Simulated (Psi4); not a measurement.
**GeNH4Cl (SMILES [NH2][GeH2][Cl]) at TPSS/cc-pVDZ**

Aim: the vertical ionisation energy of GeNH4Cl at TPSS/cc-pVDZ, from 2 runs. 

The results are computed with Psi4 1.11.

4 further runs of the same task are left out: 1 that didn't finish, 3 set aside as unsound or not needed.

### Step 1. The system as given

GeNH4Cl has 7 atoms, charge 0, and is taken as a singlet. As SMILES, `[NH2][GeH2][Cl]`. Geometry: relaxed at PBE0-D4/def2-TZVP. This is one conformer, not always the lowest.

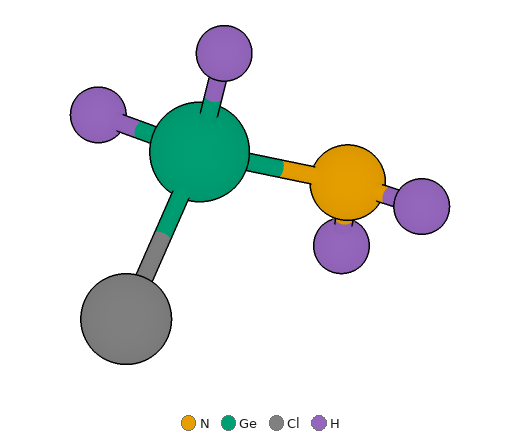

Viewed from a chosen angle; nitrogen amber, germanium teal, chlorine grey, hydrogen purple.

### Step 2. Energy and forces at TPSS/cc-pVDZ

input.json reads:

```json
{
  "schema_name": "qcschema_input",
  "schema_version": 1,
  "molecule": {
    "schema_name": "qcschema_molecule",
    "schema_version": 2,
    "symbols": ["N", "Ge", "Cl", "H", "H", "H", "H"],
    "geometry": [-1.49836384, 0.97415382, -1.36570507, 1.09585218, 0.0062361, 0.66745127, 0.74549696, -3.8826313, 1.95492168, -3.21423517, 0.99550772, -0.52836742, -1.62308577, 0.02777897, -3.01921543, 1.05692382, 1.63442413, 3.05606509, 3.55306306, 0.11584021, -0.85151059],
    "molecular_charge": 0,
    "molecular_multiplicity": 1,
    "fix_symmetry": "c1",
    "fix_com": true,
    "fix_orientation": true
  },
  "driver": "gradient",
  "model": {
    "method": "tpss",
    "basis": "cc-pVDZ"
  },
  "keywords": {
    "reference": "rks",
    "puream": true,
    "e_convergence": 1e-09,
    "d_convergence": 1e-08,
    "scf_type": "pk",
    "dft_radial_points": 99,
    "dft_spherical_points": 590
  }
}
```

Launch:

```
$ psi4 --qcschema input.json -n 1 --memory 1600MB
```

stdout:

```text
[...]
  Running in c1 symmetry.
[...]
  Nuclear repulsion =  274.823479614782059
[...]
  Multiplicity = 1
[...]
  Nalpha       = 30
  Nbeta        = 30
[...]
    Number of basis functions: 79
[...]
   @RKS iter   1: -2593.55361981333226   -2.55508e+00   1.64246e-02 DIIS/ADIIS
[...]
   @RKS iter  12: -2594.38787178359416    1.81899e-12   2.41336e-09 DIIS
[...]
    Orbital Energies [Eh]
    ---------------------
    Doubly Occupied:
       1A   -397.784562     2A   -100.976132     3A    -49.361216
       4A    -43.900482     5A    -43.899279     6A    -43.899110
       7A    -14.115984     8A     -9.215571     9A     -6.993304
      10A     -6.986216    11A     -6.985958    12A     -6.082260
      13A     -4.271660    14A     -4.267939    15A     -4.266726
      16A     -1.143189    17A     -1.141849    18A     -1.139278
      19A     -1.137380    20A     -1.137086    21A     -0.800045
      22A     -0.738273    23A     -0.514040    24A     -0.453162
      25A     -0.365498    26A     -0.337936    27A     -0.335963
      28A     -0.273406    29A     -0.263718    30A     -0.233579
[...]
  @RKS Final Energy: -2594.38787178359416
   => Energetics <=
    Nuclear Repulsion Energy =            274.8234796147820589
    One-Electron Energy =               -4153.8505171011729544
    Two-Electron Energy =                1400.3575533124221693
    DFT Exchange-Correlation Energy =    -115.7183876096256228
    Empirical Dispersion Energy =           0.0000000000000000
    VV10 Nonlocal Energy =                  0.0000000000000000
    Total Energy =                      -2594.3878717835941643
[...]
 Multipole Moments:
 ------------------------------------------------------------------------------------
     Multipole            Electronic (a.u.)      Nuclear  (a.u.)        Total (a.u.)
 ------------------------------------------------------------------------------------
 L = 1.  Multiply by 2.5417464519 to convert [e a0] to [Debye]
 Dipole X            :        -37.3557215           37.0248371           -0.3308843
 Dipole Y            :         56.7729060          -56.2125491            0.5603569
 Dipole Z            :        -44.1183658           43.6891454           -0.4292204
 Magnitude           :                                                    0.7795604
[...]
  -Total Gradient:
     Atom            X                  Y                   Z
    ------   -----------------  -----------------  -----------------
       1       -0.005995172101    -0.012752569999     0.001063384328
       2       -0.004663677300    -0.003813164547    -0.001530301069
       3        0.000251603743     0.011292061278    -0.004226977613
       4        0.011295406532     0.000950113244    -0.005363488288
       5        0.001296398964     0.007068328735     0.010357855334
       6       -0.000039721701    -0.002007728637    -0.001784698798
       7       -0.002140990140    -0.000743660247     0.001489254915
[...]
```

The result, in JSON:

```text
{
 "driver": "gradient",
 "model": {
  "method": "tpss",
  "basis": "cc-pVDZ"
 },
 "success": true,
 "return_result": [-0.005995172100563023, -0.01275256999881183, 0.0010633843282255371, -0.004663677299720254, -0.0038131645465137544, -0.001530301069192462, 0.0002516037430537084, 0.011292061278037058, -0.00422697761340278, 0.011295406531957597, 0.0009501132438579857, -0.0053634882883344115, 0.0012963989639005295, 0.00706832873505267, 0.010357855333664734, -3.9721701241287634e-05, -0.002007728636528816, -0.0017846987977649664, -0.002140990139648996, -0.0007436602469304181, 0.0014892549150354872],
 "properties": {
  "calcinfo_nbasis": 79,
  "calcinfo_nmo": 79,
  "calcinfo_nalpha": 30,
  "calcinfo_nbeta": 30,
  "calcinfo_natom": 7,
  "nuclear_repulsion_energy": 274.82347961478206,
  "return_energy": -2594.387871783594,
  "return_gradient": [-0.005995172100563023, -0.01275256999881183, 0.0010633843282255371, -0.004663677299720254, -0.0038131645465137544, -0.001530301069192462, 0.0002516037430537084, 0.011292061278037058, -0.00422697761340278, 0.011295406531957597, 0.0009501132438579857, -0.0053634882883344115, 0.0012963989639005295, 0.00706832873505267, 0.010357855333664734, -3.9721701241287634e-05, -0.002007728636528816, -0.0017846987977649664, -0.002140990139648996, -0.0007436602469304181, 0.0014892549150354872],
  "scf_one_electron_energy": -4153.850517101173,
  "scf_two_electron_energy": 1400.3575533124222,
  "scf_xc_energy": -115.71838760962562,
  "scf_dipole_moment": [-0.33088432472982987, 0.5603568658932474, -0.4292203933459078],
  "scf_total_energy": -2594.387871783594,
  "scf_total_gradient": [-0.005995172100563023, -0.01275256999881183, 0.0010633843282255371, -0.004663677299720254, -0.0038131645465137544, -0.001530301069192462, 0.0002516037430537084, 0.011292061278037058, -0.00422697761340278, 0.011295406531957597, 0.0009501132438579857, -0.0053634882883344115, 0.0012963989639005295, 0.00706832873505267, 0.010357855333664734, -3.9721701241287634e-05, -0.002007728636528816, -0.0017846987977649664, -0.002140990139648996, -0.0007436602469304181, 0.0014892549150354872],
  "scf_iterations": 12
 }
}
```

Wall time 3.3 min (1 thread of AMD EPYC, shared host); peak memory 1.2 GiB.

### Step 3. The doublet cation, same level

clgeh4n.xyz reads:

```xyz
7
ClGeH4N
N     -0.792900     0.515500    -0.722700
Ge     0.579900     0.003300     0.353200
Cl     0.394500    -2.054600     1.034500
H     -1.700900     0.526800    -0.279600
H     -0.858900     0.014700    -1.597700
H      0.559300     0.864900     1.617200
H      1.880200     0.061300    -0.450600
```

calc.py reads:

```python
import psi4

psi4.set_memory('1600 MB')
psi4.set_num_threads(1)
psi4.set_output_file('output.dat', False)

with open('clgeh4n.xyz') as f:
    atoms = ''.join(f.readlines()[2:])
molecule = psi4.geometry('1 2\n' + atoms + 'symmetry c1')

options = {'basis': 'cc-pVDZ', 'reference': 'uks', 'puream': True, 'e_convergence': 1e-09, 'd_convergence': 1e-08, 'scf_type': 'pk', 'dft_radial_points': 99, 'dft_spherical_points': 590, 'maxiter': 100}
psi4.set_options(options)

result, w = psi4.gradient('TPSS', return_wfn=True)
psi4.oeprop(w, 'DIPOLE', 'WIBERG_LOWDIN_INDICES', 'MULLIKEN_CHARGES')
print('gradient / Eh bohr^-1')
print(result.np.round(6))
print(f'energy = {w.energy():.10f} Eh')
```

Launch:

```
$ python calc.py
```

output.dat (excerpt; [...] marks lines left out):

```text
[...]
  Running in c1 symmetry.
[...]
  Nuclear repulsion =  274.823479780225739
[...]
  Multiplicity = 2
[...]
  Nalpha       = 30
  Nbeta        = 29
[...]
    Number of basis functions: 79
[...]
   @UKS iter   1: -2593.09260061719806   -2.09406e+00   1.69334e-02 ADIIS/DIIS
[...]
   @UKS iter  18: -2594.02960337415880   -6.82121e-12   2.32964e-09 DIIS
[...]
   @S^2 Observed:                7.566394241E-01
[...]
  @UKS Final Energy: -2594.02960337415880
   => Energetics <=
    Nuclear Repulsion Energy =            274.8234797802257390
    One-Electron Energy =               -4139.2266541911931199
    Two-Electron Energy =                1385.7642176014567212
    DFT Exchange-Correlation Energy =    -115.3906465646477386
    Empirical Dispersion Energy =           0.0000000000000000
    VV10 Nonlocal Energy =                  0.0000000000000000
    Total Energy =                      -2594.0296033741587962
[...]
  -Total Gradient:
     Atom            X                  Y                   Z
    ------   -----------------  -----------------  -----------------
       1        0.017434248051     0.012949550834     0.006040798839
       2       -0.063341161712    -0.012296977227    -0.035714672980
       3        0.010838992540     0.006000048724     0.004591478044
       4        0.023203918868    -0.010154165391    -0.005285018439
       5        0.003499857066     0.001863723722     0.025631234218
       6        0.004908855996     0.000381888260     0.001242739671
       7        0.003458526437     0.001250753751     0.003497518028
[...]
 Multipole Moments:
 ------------------------------------------------------------------------------------
     Multipole            Electronic (a.u.)      Nuclear  (a.u.)        Total (a.u.)
 ------------------------------------------------------------------------------------
[...]
  Mulliken Charges: (a.u.)
   Center  Symbol    Alpha    Beta     Spin     Total
       1     N     3.87058  3.15049  0.72009 -0.02106
       2    GE    15.75041 15.80022 -0.04981  0.44937
       3    CL     8.66277  8.29549  0.36728  0.04174
       4     H     0.39490  0.41124 -0.01634  0.19386
       5     H     0.39492  0.41125 -0.01633  0.19383
       6     H     0.46321  0.46566 -0.00244  0.07113
       7     H     0.46321  0.46565 -0.00244  0.07113
   Total alpha = 30.00000, Total beta = 29.00000, Total charge =  1.00000
  Wiberg Bond Indices using Orthogonal Lowdin Orbitals:
[...]
```

Standard output:

```text
gradient / Eh bohr^-1
[[ 0.017434  0.01295   0.006041]
 [-0.063341 -0.012297 -0.035715]
 [ 0.010839  0.006     0.004591]
 [ 0.023204 -0.010154 -0.005285]
 [ 0.0035    0.001864  0.025631]
 [ 0.004909  0.000382  0.001243]
 [ 0.003459  0.001251  0.003498]]
energy = -2594.0296033742 Eh
```

Run time: 5.8 min. Hardware: 1 thread of AMD EPYC, shared host; peak memory 1.2 GiB.

### Step 4. Summary of results

At TPSS/cc-pVDZ:

| quantity | value |
| --- | --- |
| singlet GeNH4Cl: total energy | -2594.38787 Eh |
| singlet GeNH4Cl: dipole moment | 1.98 D |
| singlet GeNH4Cl: HOMO energy | -6.36 eV |
| singlet GeNH4Cl: LUMO energy | -0.26 eV |
| singlet GeNH4Cl: HOMO–LUMO gap | 6.10 eV |
| singlet GeNH4Cl: largest force on an atom | 0.727 eV/Å |
| doublet cation: total energy | -2594.02960 Eh |
| doublet cation: HOMO energy (highest over α and β) | -13.23 eV |
| doublet cation: LUMO energy (lowest over α and β) | -13.03 eV |
| doublet cation: ⟨S²⟩ | 0.757 |
| doublet cation: largest force on an atom | 3.792 eV/Å |
| vertical ionisation energy (to the doublet cation) | 9.749 eV |

**Reading.** Removing an electron at fixed nuclei costs 9.75 eV (941 kJ/mol). The largest force (singlet GeNH4Cl) is 0.73 eV/Å: the shape isn't a stationary point for this species at this level. The negative HOMO energy of the first species, 6.36 eV, lies 3.39 eV below that difference.
